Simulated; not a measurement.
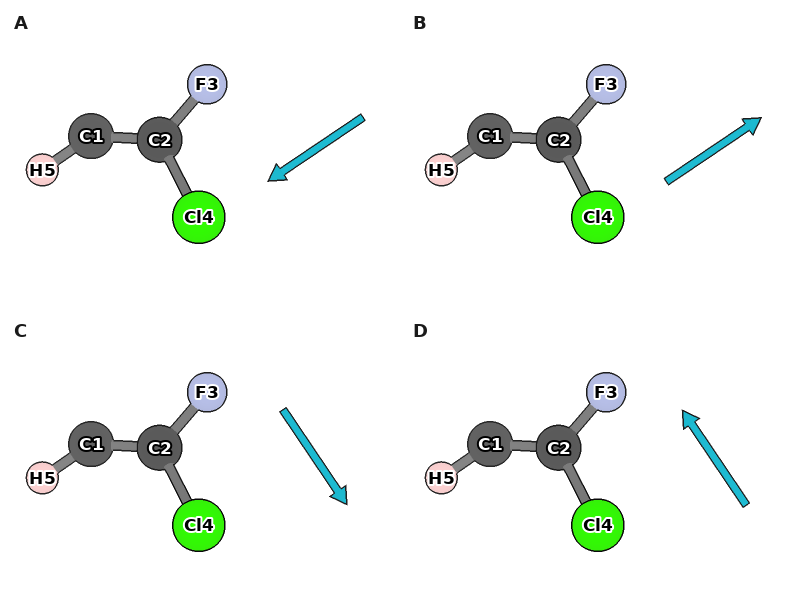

The same molecule four times, each with an arrow. State: neutral, doublet. The geometry was computed by an optimisation with PBE0-D4/def2-TZVP. No frequency run is at hand to confirm it as a minimum. Level of theory: UKS PBE0-D4/def2-TZVP.

Question: Which arrow points along the dipole moment, from the negative to the positive end?

Answer: A. The dipole moment is 1.36 D; it points from the side of F3 to the side of H5 (the outermost atoms at the two ends).

Run time: the PBE0-D4/def2-TZVP run behind this (5 atoms in its input) took 22 s of wall time on 2 threads of Arm Neoverse V2. The host was shared, so the time is rough. The program was a development build.
